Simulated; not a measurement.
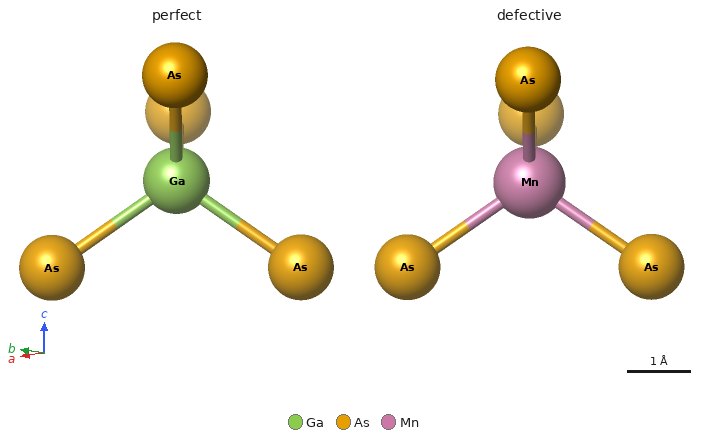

Left: perfect GaAs. Right: the same region with one point defect, after relaxing the atoms in a supercell of 64 sites. Style: ball-and-stick. Shown: the atoms within 3.3 Å of one point, from a free direction.

Method: DFT, PBEsol, PAW, plane waves. (plane-wave cutoff 420 eV; k-point mesh 1 × 1 × 1; mesh shifted by (0.25, 0.25, 0.25); collinear spin) Fermi-Dirac smearing of 0.01 eV. A uniform background neutralises the charged cell. The axes drawn are those of the host's conventional cell.

> What kind of defect was made?

A gallium atom is replaced by manganese.

The charge state of the cell is +1.

> How does the lattice respond?

In the host the Ga atom has 4 As at 2.45 Å; the Mn atom ends with 4 As at 2.39 to 2.40 Å. Of the host's atoms, an arsenic atom moves furthest from its site, by 0.10 Å. The cell's net moment is 3.00 μB.

Limits of the set-up: the cell is charged, on a uniform background, and energies carry no finite-size correction.

Timing: the PBEsol relaxation behind this (64 atoms in its input) took 14 s (wall time) on one NVIDIA GB300 GPU, with 32 threads of Arm Neoverse V2. The machine was shared, and the program was a development build.
